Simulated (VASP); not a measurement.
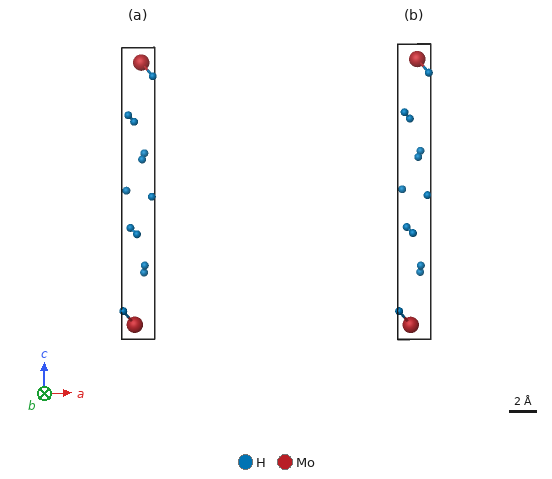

The structure of solid MoH$_{6}$ (a generated structure, set up in P1) before (left) and after (right) a relaxation, at one scale.

A ball-and-stick model of the cell of the calculation, reduced to other axes, seen along the b axis. Lengths and directions refer to the drawn axes.

The run lets cell and atoms move.

Method: VASP 6.6.1, Kohn-Sham DFT of a periodic cell, PBE, VASP PAW PBE potentials, recommended.

Input file:
```
SYSTEM = MoH6
PREC = Accurate ; ENCUT = 520
EDIFF = 1E-7 ; ISMEAR = 0
SIGMA = 0.1 ; LREAL = .False.
LASPH = .True. ; NELM = 120
ALGO = Normal ; ISIF = 3
LWAVE = .False. ; LCHARG = .False.
GGA = PE ; IBRION = 2
NSW = 60 ; EDIFFG = -0.005
POTIM = 0.3 ; KPAR = 8
```

Run as
```bash
cat potpaw_PBE.64/H/POTCAR potpaw_PBE.64/Mo_sv/POTCAR > POTCAR
mpirun -np 8 vasp_std > vasp.out
```

Summarise the run.

The relaxation stopped without meeting its thresholds, so the last structure isn't shown to be converged. The atom that moves furthest relative to the cell is an H atom (0.061 Å along [0 −1 −1]). By element the largest moves are H 0.061 Å, Mo 0.022 Å. The volume changes by +1.2 %, with a 2.834 → 2.838 Å (+0.1 %), b 2.850 → 2.844 Å (−0.2 %), c 22.080 → 22.355 Å (+1.2 %), α 88.4° → 88.9°, β 88.8° → 89.1°. Among the contacts that change: Mo–Mo 3.052 → 3.045 Å, Mo–Mo 2.850 → 2.844 Å, Mo–Mo 2.834 → 2.838 Å. The space group stays P1 (No. 1). After 59 geometry steps the energy has fallen by 0.1 meV per atom. Largest force component: 0.01 eV/Å at the start, 0.012 eV/Å at the end. The pressure goes from 0.00 to 0.03 GPa.

Limits of the set-up: layers or molecules are held without a dispersion correction, so their spacing is unreliable.

Timing: the PBE cell relaxation behind this (14 atoms in its input) lasted 18 min of wall time on 8 MPI ranks of AMD EPYC 9R45 (Zen 5). The host was shared with other jobs, which can slow a run.
